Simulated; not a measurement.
# Geometry relaxation of Si (part 1 of 2)

The run: geometry relaxation of Si (P6₃/mmc, 2 atoms in the cell). Method and program: DFT, PBE, PAW with the program's earlier generated frozen-core files (soft_1), scalar-relativistic, PAW set soft_1, no spin polarisation.

The structure was built on a prototype by a generator; it need not be a known phase. It belongs to a series of runs on one base structure; here: cell and atoms relaxed from a first guess. Figures and captions count atoms from 1; the log counts them from 0 in places.

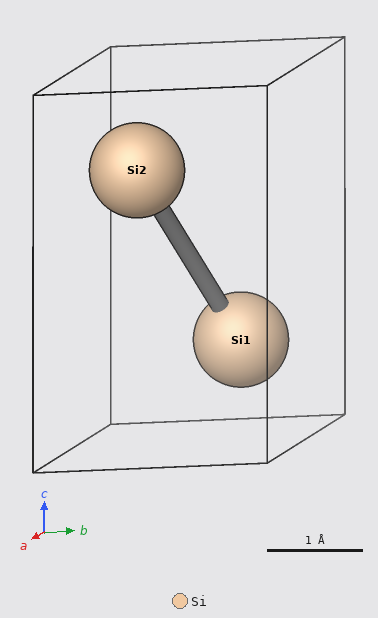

*The input geometry (ball-and-stick view of the cell of the calculation, seen slightly off an axis; atoms are numbered from 1 in the order of the input).*

Near neighbours in the crystal (not all of them lie inside the picture): Si has 12 Si at 2.50 to 2.51 Å.

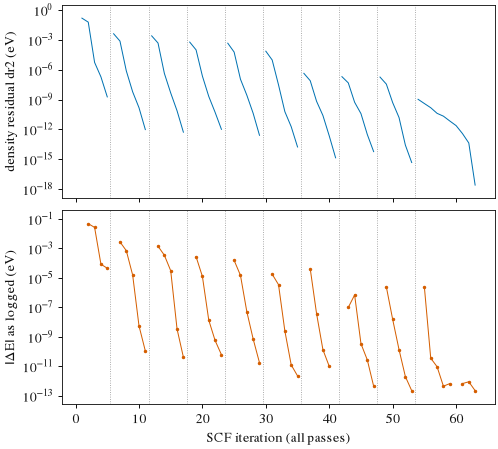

*Convergence of the self-consistent field: density residual dr2 and size of the energy change against the SCF iteration. The dotted lines part the SCF passes of the relaxation: geometry steps, rejected trials and re-solves on a re-selected basis.*

The 10 passes take 5 to 10 iterations each, 63 in all.

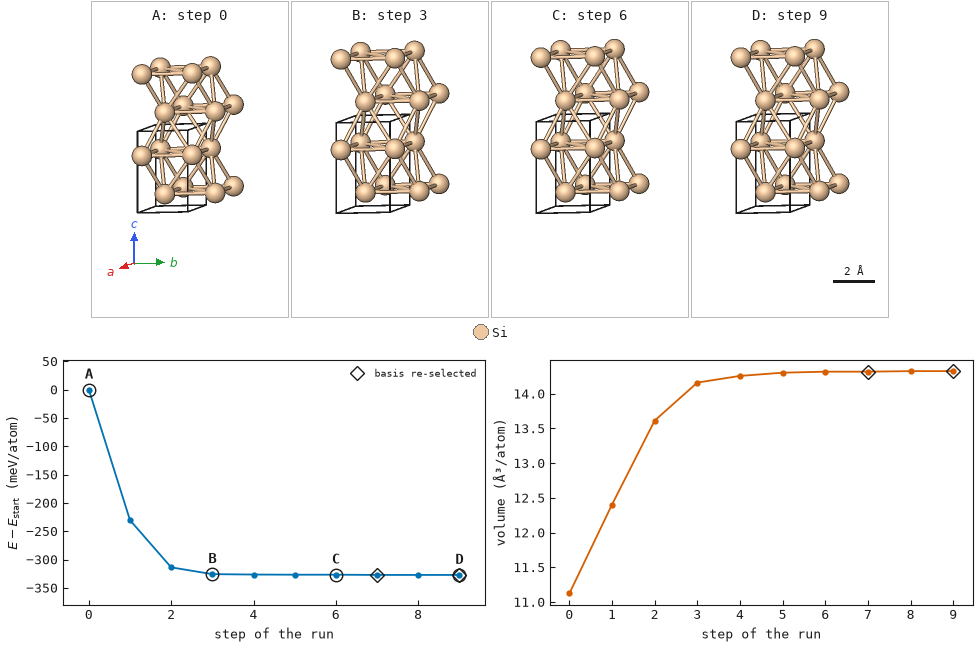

*Frames of the relaxation (ball-and-stick view of the cell of the calculation, repeated 2 × 2 × 2, seen slightly off an axis) above the curves, on which the letters mark them (the first geometry is step 0 here and step 1 in the log).*

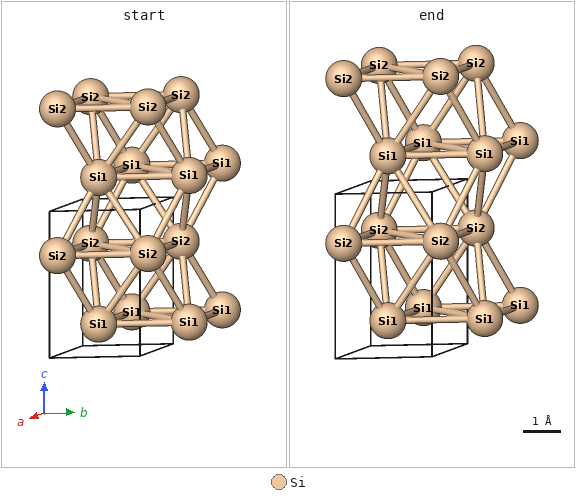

*Before (left) and after (right) the relaxation, at one scale (ball-and-stick view of the cell of the calculation, repeated 2 × 2 × 2, seen slightly off an axis).*

The atoms keep their places relative to the cell (all moves are under 0.005 Å). Cell: a = b 2.512 → 2.690 Å (+7.1 %), c 4.070 → 4.573 Å (+12.4 %). Volume +28.8 %. Among the contacts that change: Si1–Si2 2.499 → 2.764 Å, Si1–Si1 2.512 → 2.690 Å. The space group stays P6_3/mmc (No. 194). The energy falls by 327 meV per atom in 7 geometry steps. All forces vanish by symmetry, so only the cell relaxes. Pressure: 40.69 GPa at the start and 0.00 GPa at the end. The basis was re-selected once at an unchanged geometry, which shifts the energy a little without any move. The energy change given includes the shifts at the re-selections in mid-walk, which come without any move. A last SCF at the same geometry on a re-selected plane-wave basis shifts the energy by next to nothing (0.0 meV per atom). (Atoms are counted from 1 in the order of the input.)

These pictures come from the run below.

## The input
```yaml
crystal:
  lattice:
    - [2.5123336524, 0.0, 0.0]
    - [-1.2561668262, 2.1757447658, 0.0]
    - [0.0, 0.0, 4.0699805169]
  atoms:
    - { symbol: Si, position: [0.3333333333, 0.6666666667, 0.25] }
    - { symbol: Si, position: [0.6666666667, 0.3333333333, 0.75] }
kpoints:
  mp_grid: { grid: [15, 15, 8] }
scf:
  occupations: { method: fermi_dirac, width: 0.05 }
hamiltonian:
  xc: pbe
  pseudopotentials: { kind: paw, paw: { folder: soft_1 } }
output:
  forces: true
  stress: true
relax:
  f_tol: 0.005
  max_steps: 80
  cell: {}
```

Run as:
```bash
dft run input.yaml --threads 1 --pin off --max-ram 2048MiB --backend cpu --events-out ev --progress --plain --runs-dir out
```

## Log
```
Engine: dft, aarch64-unknown-linux-gnu
Pseudopotentials: kind: paw
Pseudopotential: Si, paw, valence charge 4, recommended cutoff 420 eV (normal), [file]
Functional definition: PBE
  parameter kappa = 0.804
  parameter beta = 0.06672455060314922
  exchange = pbe_x(kappa = kappa, mu = beta*pi^2/3)
  correlation = pbe_c(beta = beta)
Crystal: 2 atoms, lattice volume = 22.247 Å³
Basis set: ecut = 420 eV, 415 PW (Γ), exchange–correlation on 36×36×60 points (8 copies of the dense FFT grid, shifted against one another)
Bands: 8, of which v1, the nominal top of the filled ones, is band 4 counted from 1 (3 counted from 0)
Symmetry: 24 space group operations
Space group: P63/mmc (ITA 194), of the structure as read, at distance tolerance 2.8e-5 Å
k-points: 135 of 1800
Non-local potential: Si, projectors of the file, l = 0: 2, l = 1: 2, l = 2: 1
PAW form: soft (Blöchl's): semilocal exchange-correlation on the pseudo side does not see the compensation charge
PAW one-centre angular grid: Si, 110 points (default); XC on 64 Gauss nodes
Initial density: superposition of atomic densities (chi_scale 0.1, normalization cell)
Initial wavefunctions: pseudopotential atomic-orbital guess
Functional: x = pbe(κ = 0.804, μ = 0.2195149727645171), c = pbe(β = 0.06672455060314922)
SCF iter   1: F=—  HF=-1270.038776 eV  |F-HF|=—  |Δ(HF+E_count)|=         —  Δρ=2.97e-2  dr2=1.54e-1  ethr=3.10e-3  ⟨swp⟩=6.4  Hψ=9471  notcnv=0
preconditioner: auto → none  [metal: Δε(μ)=0.055 eV  Ē_g=12.070 eV  σ=0.050 eV  W_gap=0.27  n_scr=2 (ndim 8)  ℏωp=22.3 eV  f_vac=0.000  D(μ)=0.71/eV (n_scr^D=2)  sad-step TF]
SCF iter   2: F=—  HF=-1269.990451 eV  |F-HF|=—  |Δ(HF+E_count)|=   4.83e-2  Δρ=1.86e-2  dr2=6.07e-2  ethr=1.92e-3  ⟨swp⟩=1.9  Hψ=2429  notcnv=0  defer=13
SCF iter   3: F=—  HF=-1269.963462 eV  |F-HF|=—  |Δ(HF+E_count)|=   2.70e-2  Δρ=1.90e-4  dr2=5.45e-6  ethr=7.59e-4  ⟨swp⟩=3.2  Hψ=2081  notcnv=0  defer=36
SCF iter   4: F=—  HF=-1269.963377 eV  |F-HF|=—  |Δ(HF+E_count)|=   8.54e-5  Δρ=3.76e-5  dr2=1.92e-7  ethr=6.81e-8  ⟨swp⟩=2.0  Hψ=1616  notcnv=0  defer=45
SCF iter   5: F=-1269.963331 eV  HF=-1269.963331 eV  |F-HF|=7.86e-10  |Δ(HF+E_count)|=   4.58e-5  Δρ=3.94e-6  dr2=1.87e-9  ethr=1.25e-9  ⟨swp⟩=4.1  Hψ=3223  notcnv=0
SCF 1 converged in 5 iterations: F = -1269.963331 eV  dr2 = 1.87e-9
  greatest PAW one-centre occupation: 0.654 electrons in one spin orbital (limit 2), on the Si atom at site 1 (counted from 0), in its partial waves of l = 0
relax step   1: F+E_penalty+E_count = -1269.96333130 eV  Δ(F+E_penalty+E_count) = +0.000e0 eV  max|allowed force component| = 2.683e-16 eV/Å  Δτ_max = 0.0000 Å  P = +40.694 GPa  Ω = 22.247 Å³  (5 SCF iters, dr2 threshold 1.00e-7 eV, accepted)
Crystal: 2 atoms, lattice volume = 24.808 Å³
Basis set: ecut = 420 eV, 501 PW (Γ), exchange–correlation on 36×36×60 points (8 copies of the dense FFT grid, shifted against one another)
Initial density: handed on by an earlier stage of this run
Initial wavefunctions: those handed on with the density
iter 1 solved again at ethr=5.19e-5 eV; its pass at ethr=3.10e-3 eV (dr2=4.16e-3 eV) is discarded
SCF iter   1: F=—  HF=-1270.427879 eV  |F-HF|=—  |Δ(HF+E_count)|=         —  Δρ=4.35e-3  dr2=4.12e-3  ethr=5.19e-5  ⟨swp⟩=1.1  Hψ=10236  notcnv=0
preconditioner: auto → none  [metal: Δε(μ)=0.046 eV  Ē_g=11.148 eV  σ=0.050 eV  W_gap=0.22  n_scr=2 (ndim 8)  ℏωp=21.1 eV  f_vac=0.000  D(μ)=0.76/eV (n_scr^D=2)]
SCF iter   2: F=—  HF=-1270.425072 eV  |F-HF|=—  |Δ(HF+E_count)|=   2.81e-3  Δρ=1.89e-3  dr2=7.58e-4  ethr=5.15e-5  ⟨swp⟩=1.7  Hψ=1224  notcnv=0
SCF iter   3: F=—  HF=-1270.424360 eV  |F-HF|=—  |Δ(HF+E_count)|=   7.12e-4  Δρ=7.75e-5  dr2=7.69e-7  ethr=9.48e-6  ⟨swp⟩=2.4  Hψ=1685  notcnv=0
SCF iter   4: F=—  HF=-1270.424344 eV  |F-HF|=—  |Δ(HF+E_count)|=   1.59e-5  Δρ=8.47e-6  dr2=6.09e-9  ethr=9.61e-9  ⟨swp⟩=2.0  Hψ=1622  notcnv=0
iter 5 did not close the SCF: its close was put off for the readings that it lacked (scf_convergence_deferred on its scf_iter line)
SCF iter   5: F=-1270.424344 eV  HF=-1270.424344 eV  |F-HF|=1.04e-10  |Δ(HF+E_count)|=   5.67e-9  Δρ=1.29e-6  dr2=1.54e-10  ethr=7.61e-11  ⟨swp⟩=2.1  Hψ=1624  notcnv=0
SCF iter   6: F=-1270.424344 eV  HF=-1270.424344 eV  |F-HF|=2.27e-13  |Δ(HF+E_count)|=  1.11e-10  Δρ=7.00e-8  dr2=9.70e-13  ethr=1.93e-12  ⟨swp⟩=1.0  Hψ=3222  notcnv=0
SCF 2 converged in 6 iterations: F = -1270.424344 eV  dr2 = 9.70e-13
  greatest PAW one-centre occupation: 0.655 electrons in one spin orbital (limit 2), on the Si atom at site 1 (counted from 0), in its partial waves of l = 0
relax step   2: F+E_penalty+E_count = -1270.42434380 eV  Δ(F+E_penalty+E_count) = -4.610e-1 eV  max|allowed force component| = 4.626e-17 eV/Å  Δτ_max = 0.0000 Å  P = +17.752 GPa  Ω = 24.808 Å³  energy of the carried Pulay correction = -2.044e-4 eV  (6 SCF iters, dr2 threshold 2.00e-7 eV, accepted)
Crystal: 2 atoms, lattice volume = 27.227 Å³
Basis set: ecut = 420 eV, 549 PW (Γ), exchange–correlation on 36×36×60 points (8 copies of the dense FFT grid, shifted against one another)
iter 1 solved again at ethr=3.19e-5 eV; its pass at ethr=3.10e-3 eV (dr2=2.55e-3 eV) is discarded
SCF iter   1: F=—  HF=-1270.592630 eV  |F-HF|=—  |Δ(HF+E_count)|=         —  Δρ=3.24e-3  dr2=2.54e-3  ethr=3.19e-5  ⟨swp⟩=1.0  Hψ=9935  notcnv=0
preconditioner: auto → none  [metal: Δε(μ)=0.029 eV  Ē_g=10.448 eV  σ=0.050 eV  W_gap=0.14  n_scr=2 (ndim 8)  ℏωp=20.1 eV  f_vac=0.000  D(μ)=0.78/eV (n_scr^D=2)]
SCF iter   2: F=—  HF=-1270.591202 eV  |F-HF|=—  |Δ(HF+E_count)|=   1.43e-3  Δρ=1.44e-3  dr2=4.84e-4  ethr=3.18e-5  ⟨swp⟩=1.1  Hψ=1093  notcnv=0
SCF iter   3: F=—  HF=-1270.590851 eV  |F-HF|=—  |Δ(HF+E_count)|=   3.50e-4  Δρ=5.82e-5  dr2=4.33e-7  ethr=6.05e-6  ⟨swp⟩=2.2  Hψ=1600  notcnv=0
SCF iter   4: F=—  HF=-1270.590883 eV  |F-HF|=—  |Δ(HF+E_count)|=   3.13e-5  Δρ=6.71e-6  dr2=4.66e-9  ethr=5.41e-9  ⟨swp⟩=2.0  Hψ=1624  notcnv=0
iter 5 did not close the SCF: its close was put off for the readings that it lacked (scf_convergence_deferred on its scf_iter line)
SCF iter   5: F=-1270.590883 eV  HF=-1270.590883 eV  |F-HF|=3.82e-11  |Δ(HF+E_count)|=   3.47e-9  Δρ=8.49e-7  dr2=7.57e-11  ethr=5.82e-11  ⟨swp⟩=2.1  Hψ=1624  notcnv=0
SCF iter   6: F=-1270.590883 eV  HF=-1270.590883 eV  |F-HF|=2.27e-13  |Δ(HF+E_count)|=  4.23e-11  Δρ=5.27e-8  dr2=5.35e-13  ethr=1.00e-12  ⟨swp⟩=1.0  Hψ=2995  notcnv=0
SCF 3 converged in 6 iterations: F = -1270.590883 eV  dr2 = 5.35e-13
  greatest PAW one-centre occupation: 0.662 electrons in one spin orbital (limit 2), on the Si atom at site 1 (counted from 0), in its partial waves of l = 0
relax step   3: F+E_penalty+E_count = -1270.59088279 eV  Δ(F+E_penalty+E_count) = -1.665e-1 eV  max|allowed force component| = 3.701e-17 eV/Å  Δτ_max = 0.0000 Å  P = +4.962 GPa  Ω = 27.227 Å³  energy of the carried Pulay correction = -3.783e-4 eV  (6 SCF iters, dr2 threshold 2.00e-7 eV, accepted)
Crystal: 2 atoms, lattice volume = 28.321 Å³
iter 1 solved again at ethr=7.58e-6 eV; its pass at ethr=3.10e-3 eV (dr2=6.06e-4 eV) is discarded
SCF iter   1: F=—  HF=-1270.615142 eV  |F-HF|=—  |Δ(HF+E_count)|=         —  Δρ=1.45e-3  dr2=6.01e-4  ethr=7.58e-6  ⟨swp⟩=1.7  Hψ=9543  notcnv=0
preconditioner: auto → none  [metal: Δε(μ)=0.007 eV  Ē_g=10.171 eV  σ=0.050 eV  W_gap=0.03  n_scr=2 (ndim 8)  ℏωp=19.7 eV  f_vac=0.000  D(μ)=0.79/eV (n_scr^D=2)]
SCF iter   2: F=—  HF=-1270.614862 eV  |F-HF|=—  |Δ(HF+E_count)|=   2.79e-4  Δρ=6.02e-4  dr2=9.94e-5  ethr=7.52e-6  ⟨swp⟩=1.0  Hψ=1084  notcnv=0
SCF iter   3: F=—  HF=-1270.614850 eV  |F-HF|=—  |Δ(HF+E_count)|=   1.26e-5  Δρ=3.56e-5  dr2=2.29e-7  ethr=1.24e-6  ⟨swp⟩=2.0  Hψ=1593  notcnv=0
iter 4 did not close the SCF: its close was put off for the readings that it lacked (scf_convergence_deferred on its scf_iter line)
SCF iter   4: F=-1270.614850 eV  HF=-1270.614850 eV  |F-HF|=6.27e-10  |Δ(HF+E_count)|=   1.38e-8  Δρ=3.11e-6  dr2=2.09e-9  ethr=2.86e-9  ⟨swp⟩=2.4  Hψ=1598  notcnv=0
iter 5 did not close the SCF: its close was put off for the readings that it lacked (scf_convergence_deferred on its scf_iter line)
SCF iter   5: F=-1270.614850 eV  HF=-1270.614850 eV  |F-HF|=6.05e-11  |Δ(HF+E_count)|=  5.73e-10  Δρ=7.22e-7  dr2=5.32e-11  ethr=2.61e-11  ⟨swp⟩=2.3  Hψ=1626  notcnv=0
SCF iter   6: F=-1270.614850 eV  HF=-1270.614850 eV  |F-HF|=1.14e-12  |Δ(HF+E_count)|=  6.23e-11  Δρ=9.92e-8  dr2=1.03e-12  ethr=1.00e-12  ⟨swp⟩=1.0  Hψ=2714  notcnv=0
SCF 4 converged in 6 iterations: F = -1270.614850 eV  dr2 = 1.03e-12
  greatest PAW one-centre occupation: 0.666 electrons in one spin orbital (limit 2), on the Si atom at site 1 (counted from 0), in its partial waves of l = 0
relax step   4: F+E_penalty+E_count = -1270.61484964 eV  Δ(F+E_penalty+E_count) = -2.397e-2 eV  max|allowed force component| = 1.527e-16 eV/Å  Δτ_max = 0.0000 Å  P = +0.926 GPa  Ω = 28.321 Å³  energy of the carried Pulay correction = -4.512e-4 eV  (6 SCF iters, dr2 threshold 2.00e-7 eV, accepted)
Crystal: 2 atoms, lattice volume = 28.513 Å³
iter 1 solved again at ethr=5.42e-6 eV; its pass at ethr=3.10e-3 eV (dr2=4.34e-4 eV) is discarded
SCF iter   1: F=—  HF=-1270.616399 eV  |F-HF|=—  |Δ(HF+E_count)|=         —  Δρ=1.19e-3  dr2=4.66e-4  ethr=5.42e-6  ⟨swp⟩=2.1  Hψ=9538  notcnv=0
preconditioner: auto → none  [metal: Δε(μ)=0.058 eV  Ē_g=10.139 eV  σ=0.050 eV  W_gap=0.28  n_scr=2 (ndim 8)  ℏωp=19.7 eV  f_vac=0.000  D(μ)=0.81/eV (n_scr^D=2)]
SCF iter   2: F=—  HF=-1270.616241 eV  |F-HF|=—  |Δ(HF+E_count)|=   1.57e-4  Δρ=4.32e-4  dr2=5.99e-5  ethr=5.42e-6  ⟨swp⟩=1.0  Hψ=1092  notcnv=0
SCF iter   3: F=—  HF=-1270.616257 eV  |F-HF|=—  |Δ(HF+E_count)|=   1.51e-5  Δρ=2.97e-5  dr2=1.12e-7  ethr=7.49e-7  ⟨swp⟩=2.1  Hψ=1497  notcnv=0
iter 4 did not close the SCF: its close was put off for the readings that it lacked (scf_convergence_deferred on its scf_iter line)
SCF iter   4: F=-1270.616257 eV  HF=-1270.616257 eV  |F-HF|=9.56e-10  |Δ(HF+E_count)|=   5.21e-8  Δρ=3.44e-6  dr2=2.82e-9  ethr=1.39e-9  ⟨swp⟩=2.3  Hψ=1630  notcnv=0
iter 5 did not close the SCF: its close was put off for the readings that it lacked (scf_convergence_deferred on its scf_iter line)
SCF iter   5: F=-1270.616257 eV  HF=-1270.616257 eV  |F-HF|=1.52e-11  |Δ(HF+E_count)|=  7.30e-10  Δρ=5.37e-7  dr2=4.21e-11  ethr=3.53e-11  ⟨swp⟩=2.0  Hψ=1588  notcnv=0
SCF iter   6: F=-1270.616257 eV  HF=-1270.616257 eV  |F-HF|=0.00e0  |Δ(HF+E_count)|=  1.77e-11  Δρ=4.80e-8  dr2=2.59e-13  ethr=1.00e-12  ⟨swp⟩=1.0  Hψ=2928  notcnv=0
SCF 5 converged in 6 iterations: F = -1270.616257 eV  dr2 = 2.59e-13
relax step   5: F+E_penalty+E_count = -1270.61625667 eV  Δ(F+E_penalty+E_count) = -1.407e-3 eV  max|allowed force component| = 2.591e-16 eV/Å  Δτ_max = 0.0000 Å  P = +0.461 GPa  Ω = 28.513 Å³  energy of the carried Pulay correction = -4.632e-4 eV  (6 SCF iters, dr2 threshold 2.00e-7 eV, accepted)
Crystal: 2 atoms, lattice volume = 28.606 Å³
iter 1 solved again at ethr=8.34e-7 eV; its pass at ethr=3.10e-3 eV (dr2=6.67e-5 eV) is discarded
```

The run behind this (2 atoms in its input) took 16 s of wall time on one thread of Arm Neoverse V1, with a peak memory of 0.3 GiB. The host was shared, so the time is rough. The program was a development build.
